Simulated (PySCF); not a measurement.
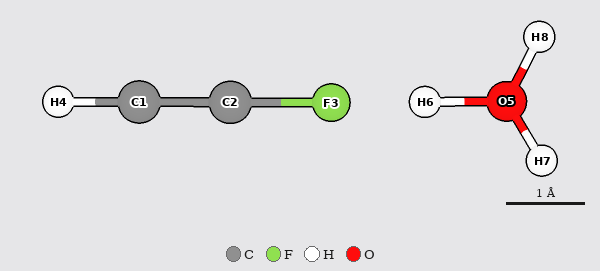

Fig. 1: The input geometry (ball-and-stick view, seen on its broad side; atoms are numbered from 1 in the order of the input).

# C₂H₄FO (charge +1): NMR shielding calculation

System: C₂H₄FO, charge +1, SMILES C#CF.[OH3+].
Method: GIAO PBE0/pcSseg-1 NMR shielding, non-relativistic, gas phase (PySCF 2.14.0).

The geometry comes from this level: GFN1-xTB, proton held. Figures and captions count atoms from 1; the log counts them from 0 in places.

**Input file**
```
{"job": {"kind": "nmr", "xc": "PBE0", "basis": "pcSseg-1", "pop": false, "iso": false}, "charge": 1, "multiplicity": 1, "parts": [{"atoms": "0-3", "charge": 0, "multiplicity": 1}, {"atoms": "4-7", "charge": 1, "multiplicity": 1}]}
C     -0.579990     0.056630    -0.081480
C      0.495080    -0.076370     0.413830
F      1.687020    -0.207240     0.975210
H     -1.535990     0.175130    -0.519550
O      3.795870    -1.019310     1.394570
H      2.813040    -0.653290     1.187490
H      3.904360    -1.315640     2.312480
H      4.493740    -0.393740     1.142270
```

The first line tells a small driver script what to run in PySCF; the rest is the geometry in Å.

Machine: 1 CPU thread, shared host.

Launch command:
```bash
OMP_NUM_THREADS=1 python <driver script> task.json out
```

**Output**
```
coarse grid: 6824 points
cycle   1  E = -252.8331009956  dE =  9.139e-01  |g| = 5.774e-01  |ddm| = 2.388e+00
cycle   2  E = -252.7071171201  dE =  1.260e-01  |g| = 9.199e-01  |ddm| = 8.274e-01
cycle   3  E = -252.8970607957  dE = -1.899e-01  |g| = 1.812e-01  |ddm| = 6.196e-01
cycle   4  E = -252.9039840548  dE = -6.923e-03  |g| = 5.597e-02  |ddm| = 1.272e-01
cycle   5  E = -252.9045473643  dE = -5.633e-04  |g| = 9.973e-03  |ddm| = 3.295e-02
cycle   6  E = -252.9045647431  dE = -1.738e-05  |g| = 2.267e-03  |ddm| = 7.245e-03
cycle   7  E = -252.9045655207  dE = -7.777e-07  |g| = 7.704e-04  |ddm| = 1.390e-03
final grid: 66720 points
cycle   8  E = -252.9446768765  dE = -4.084e-05  |g| = 3.895e-03  |ddm| = 1.355e-02
cycle   9  E = -252.9446764064  dE =  4.701e-07  |g| = 4.362e-03  |ddm| = 4.825e-03
cycle  10  E = -252.9446796973  dE = -3.291e-06  |g| = 6.299e-04  |ddm| = 2.487e-03
cycle  11  E = -252.9446797425  dE = -4.527e-08  |g| = 3.478e-04  |ddm| = 5.220e-04
cycle  12  E = -252.9446797680  dE = -2.547e-08  |g| = 1.115e-04  |ddm| = 2.572e-04
cycle  13  E = -252.9446797709  dE = -2.895e-09  |g| = 1.578e-05  |ddm| = 6.982e-05
cycle  14  E = -252.9446797709  dE = -4.201e-11  |g| = 6.207e-06  |ddm| = 9.723e-06
```

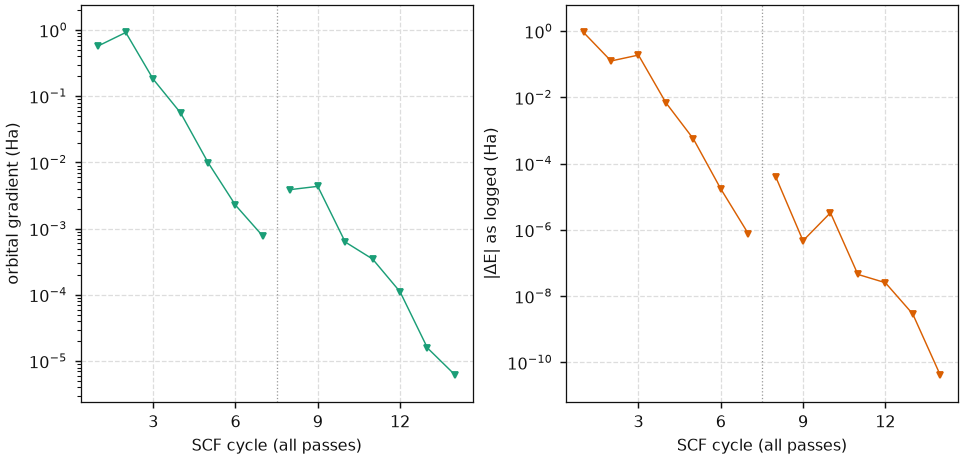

Fig. 2: Convergence of the self-consistent field: orbital gradient and size of the energy change against the SCF cycle. The dotted line marks the change from a coarse to the final integration grid. The first 7 cycles use a coarse grid, the final grid takes over at cycle 8, and the field converges after 14 cycles in all.

```
converged SCF energy = -252.9446797709

GIAO shielding tensors (ppm)
atom      isotropic    diamagn.    paramagn.     s11        s22        s33       span
  0 C      161.405     255.716     -94.311    101.683    102.844    279.688    178.005
  1 C       87.155     262.987    -175.832    -13.098    -12.401    286.963    300.061
  2 F      415.408     475.280     -59.872    378.676    381.922    485.626    106.950
  3 H       29.167      29.584      -0.417     23.737     23.741     40.023     16.286
  4 O      296.233     384.837     -88.604    262.328    305.487    320.886     58.558
  5 H       16.260      24.851      -8.590     -0.239      0.047     48.974     49.213
  6 H       25.606      24.103       1.503     18.067     19.686     39.065     20.998
  7 H       25.612      24.523       1.089     18.072     19.710     39.054     20.982
```

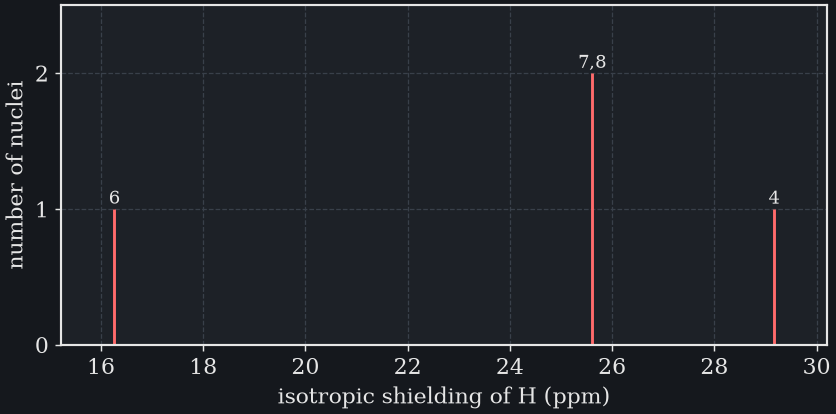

Fig. 3: Isotropic shieldings of the hydrogen nuclei in this fixed geometry, labelled by atom number; shielding grows to the right, so chemical shift grows to the left. The least shielded is H6 (16.3 ppm), the most shielded H4 (29.2 ppm).

**Summary**

| quantity | value |
| --- | --- |
| outcome | converged |
| total energy | −252.944680 hartree |
| HOMO | −13.17 eV |
| LUMO | −5.67 eV |
| isotropic shielding, C | 87.2 to 161.4 ppm |
| isotropic shielding, F | 415.4 ppm |
| isotropic shielding, H | 16.3 to 29.2 ppm |
| isotropic shielding, O | 296.2 ppm |
| wall time | 5.1 s |
| peak memory | 0.4 GiB |

Hardware: one thread of Arm Neoverse N1. The machine was shared with other jobs.
